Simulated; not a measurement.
# Pair distribution of 33Al₂O₃–33CaO–33SiO₂ (mol %) glass

A 33Al₂O₃–33CaO–33SiO₂ (mol %) glass at 2.90 g/cm³. 130 atoms were held at 4500 K as a melt, then quenched to 300 K at 10 K/ps, with the pair potential of Pedone and co-workers (2006). After that the atoms were relaxed with revPBE in the fixed cell. The density was set from the start. At this density revPBE finds a pressure of 2.1 GPa: the cell would rather grow. g(r) compares the number of pairs at each distance with that of a uniform spread of atoms, here smoothed by 0.07 Å. Other pairs aren't drawn.

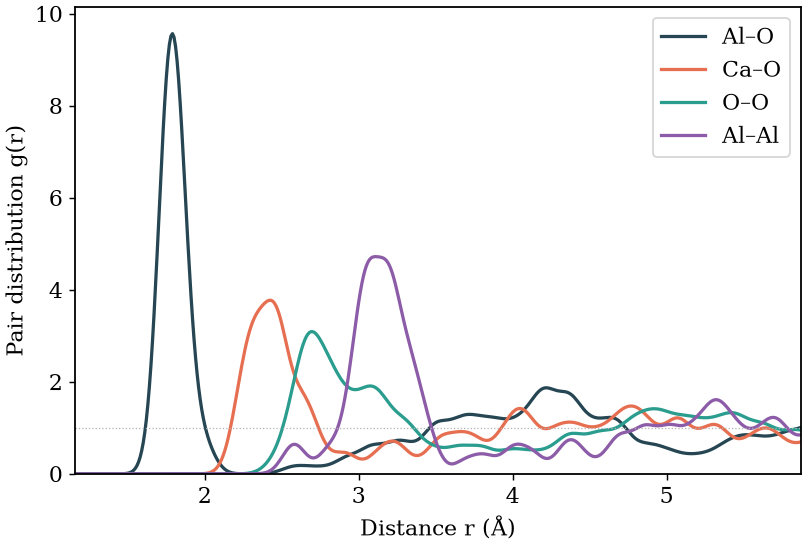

The Al–O bonds average 1.81 Å, with a spread of 0.07 Å, and no Al–O pair lies between 2.02 and 2.53 Å, so neighbours can be counted without a choice of cutoff: 4.19 for each Al atom on average. g(r) of Ca–O peaks at 2.4 Å. Counted to 3.0 Å, a Ca atom has 6.2 O neighbours on average, and 0.1 Å less makes that 5.9. Real glass of this kind has fewer aluminium atoms without exactly four oxygens; some of these come from the fast quench. The curves end at 5.9 Å, half the width of the periodic box.

Values given without a source come from calculations.

Measured cost: 9.3 min on 4 threads of Arm Neoverse N1, shared host (relaxation of atoms, revPBE, CaAl2SiO6, 130 atoms, k-mesh 1×1×1, cutoff 420 eV).
